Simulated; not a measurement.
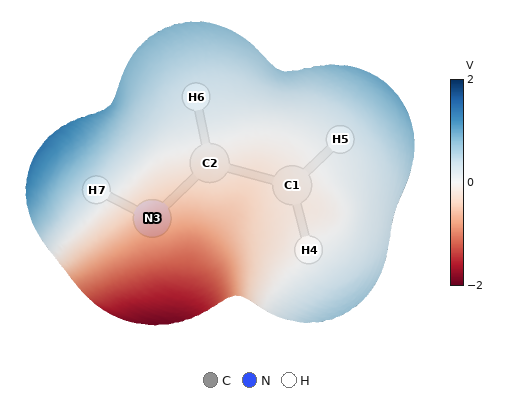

C₂H₄N (SMILES C=C[NH]) (doublet). The molecular electrostatic potential painted on the density surface at 0.002 e/bohr³, seen across its widest extent; red is negative and blue positive.

Theory: UKS PBE/def2-SVP.

```xyz
7

C    -0.9205    0.3237   -0.4155
C     0.3398    0.0782    0.1680
N     0.8305   -1.1453    0.2381
H    -1.5000   -0.5221   -0.8174
H    -1.3346    1.3408   -0.4769
H     0.8876    0.9675    0.5604
H     1.7584   -1.1109    0.6976
```

Which sites attract a positive test charge, and which a negative one?

A positive charge is drawn to the negative regions and a negative charge to the positive ones. The most negative region (about −1.9 V) lies over N3, the most positive (about +1.4 V) over H7. N3 is a likely acceptor of a hydrogen bond.

Run time: the PBE/def2-SVP relaxation behind this (7 atoms in its input) needed 14 s (wall time) on one thread of Arm Neoverse V2. The host was shared with other jobs. The program was a development build.
